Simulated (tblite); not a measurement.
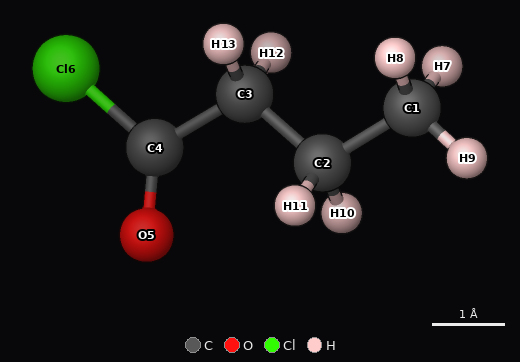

This is the input geometry for a relaxation of C4H7ClO. A ball-and-stick model, seen at a tilt.

Method: GFN2-xTB geometry optimisation, gas phase in tblite 0.8.0.

```xyz
13

C     1.8230   -0.0013   -0.0441
C     0.3981   -0.4352   -0.4049
C    -0.6343    0.3693    0.3670
C    -2.0621   -0.0456    0.0169
O    -2.3190   -0.9529   -0.7629
Cl   -3.2422    0.8863    0.8996
H     1.9714    1.0581   -0.3002
H     2.0170   -0.1234    1.0301
H     2.5519   -0.5966   -0.5965
H     0.2451   -0.3329   -1.4711
H     0.2861   -1.5073   -0.1654
H    -0.5391    1.4321    0.1179
H    -0.5002    0.2499    1.4526
```

**What does the optimiser find from here?**

The atom that moves furthest after the best rigid fit is O5 (0.072 Å). Largest moves by element: O 0.072 Å, C 0.048 Å, H 0.020 Å, Cl 0.007 Å. Among the contacts that change: C4–O5 1.224 → 1.182 Å, C4–Cl6 1.744 → 1.782 Å, C3–C4 1.528 → 1.490 Å, C1–H7 1.100 → 1.088 Å. Bond angles that change, for instance: C3–C4–O5 122.9° → 129.2°, O5–C4–Cl6 125.2° → 119.4°. The energy falls by 0.136 eV in 21 geometry steps.

Final geometry:

```xyz
13

C     1.8249    0.0038   -0.0424
C     0.4155   -0.4474   -0.4022
C    -0.6385    0.3615    0.3542
C    -2.0217   -0.0707    0.0085
O    -2.3758   -0.9181   -0.7361
Cl   -3.2397    0.8823    0.8942
H     1.9706    1.0518   -0.2942
H     2.0094   -0.1216    1.0221
H     2.5579   -0.5843   -0.5884
H     0.2522   -0.3330   -1.4747
H     0.2931   -1.5046   -0.1631
H    -0.5461    1.4267    0.1273
H    -0.5060    0.2542    1.4339
```

After the run, drawn alike:

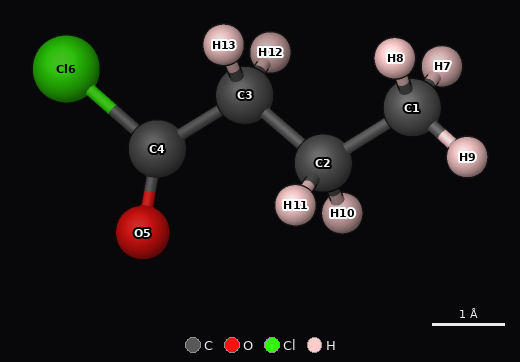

Cost: the GFN2-xTB geometry optimisation behind this (13 atoms in its input) took 0.11 s of wall time on one thread of Intel Xeon Platinum 8488C, with a peak memory of 0.18 GiB. The host was shared with other jobs.
